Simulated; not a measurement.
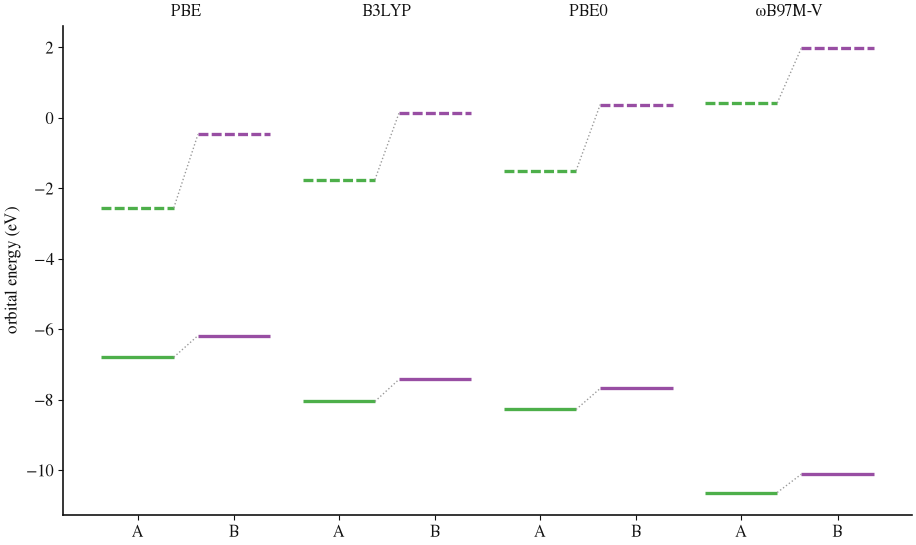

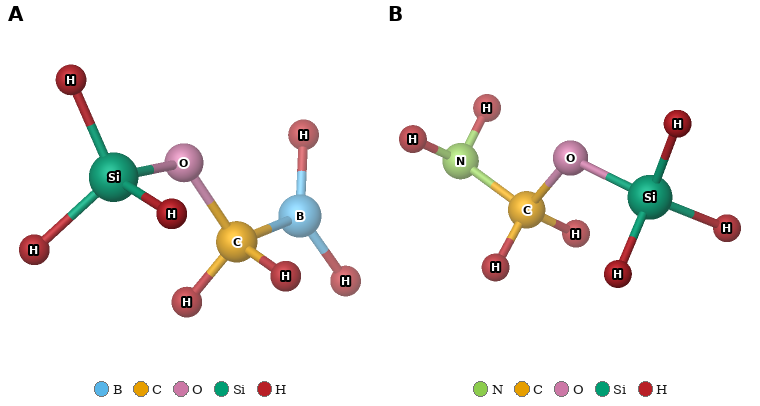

One change: A, CH₇BOSi (SMILES BCO[SiH3]), becomes B, CH₇NOSi (SMILES NCO[SiH3]). BH₂ on C is replaced by NH₂. HOMO (solid) and LUMO (dashed) computed in def2-TZVPP at PBE0-D4/def2-TZVP geometries, both minima by their frequencies, gas phase. Empty levels above zero depend strongly on the basis.

> What does the change do to HOMO and LUMO?

PBE: the HOMO rises by 0.61 eV, the LUMO rises by 2.09 eV, and the separation goes from 4.24 to 5.71 eV. B3LYP: the HOMO rises by 0.63 eV, the LUMO rises by 1.90 eV, and the separation goes from 6.30 to 7.56 eV. PBE0: the HOMO rises by 0.60 eV, the LUMO rises by 1.88 eV, and the separation goes from 6.78 to 8.06 eV. ωB97M-V: the HOMO rises by 0.52 eV, the LUMO rises by 1.56 eV, and the separation goes from 11.06 to 12.10 eV.

> Do the functionals agree on the effect?

They agree on the direction for both levels; the HOMO shift lies between 0.52 and 0.63 eV and the LUMO shift between 1.56 and 2.09 eV, while the separations themselves differ by up to 6.8 eV between functionals.

Known limits of this run: one conformer of each flexible molecule.
